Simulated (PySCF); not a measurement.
Consider C₆H₁₄O₂P (charge −1).

Input file:

```
{"job": {"kind": "nmr", "xc": "PBE0", "basis": "pcSseg-1"}, "charge": -1, "multiplicity": 1}
C     -3.593095    -0.082744     0.445969
C     -2.311096     0.576566    -0.051730
C     -1.051772    -0.133281     0.403045
P      0.362653     0.789629    -0.422738
O      0.325709     2.216045     0.010054
O      0.357327     0.479793    -1.881371
C      1.843208    -0.055162     0.384147
C      3.044065     0.661507    -0.204617
C      1.881240    -1.540716     0.079176
H     -3.605513    -0.119390     1.535449
H     -3.666507    -1.103570     0.071241
H     -4.471556     0.469510     0.111457
H     -2.260555     1.611734     0.293349
H     -2.301308     0.603050    -1.144813
H     -0.954810    -0.100532     1.490699
H     -1.064008    -1.174490     0.076950
H      1.810063     0.113489     1.466418
H      3.037624     0.525640    -1.285411
H      3.992327     0.293678     0.199684
H      2.955264     1.727731    -0.004340
H      1.689048    -1.682622    -0.982655
H      1.119719    -2.078038     0.642827
H      2.857222    -1.970843     0.323164
```

Launched as:

```sh
OMP_NUM_THREADS=1 python probes_run.py task.json out
```

Geometry: GFN2-xTB.

The calculation used PySCF 2.14.0, PBE0/pcSseg-1, SCF density, gas phase, non-relativistic.

**What can the converged electron density and electron localisation function tell about the bonding?**

C–C (1.52 Å): the density is about 1.7 e/Å³ at the midpoint; the ELF peaks at about 0.95 between the atoms, as expected for a covalent bond.
C–P (1.88 Å): ρ at the midpoint is about 1.1 e/Å³; the ELF peaks at about 0.95 between the atoms, as expected for a covalent bond.
C–H (1.09 Å): ρ at the midpoint is about 1.9 e/Å³; the ELF climbs to about 1 towards the hydrogen, as it does in any bond to H (an ordinary covalent bond to hydrogen).

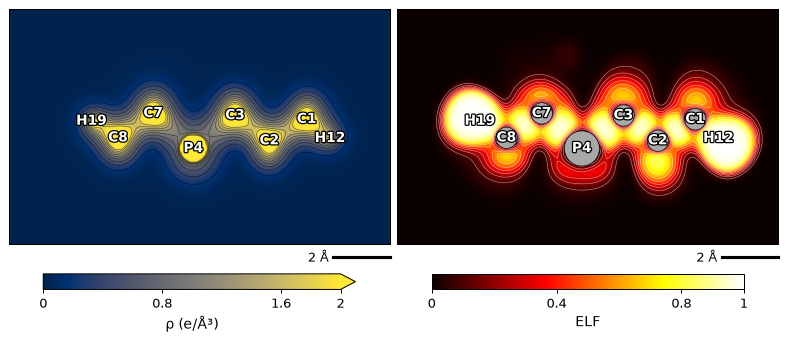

Computed electron density and electron localisation function on the plane of atoms C3, P4 and C7, in this order. Grey discs cover the atomic cores in the ELF map. 

Timing: the PBE0/pcSseg-1 NMR shielding run behind this (23 atoms in its input) took 2.9 min (wall time) on one thread (processor not recorded).
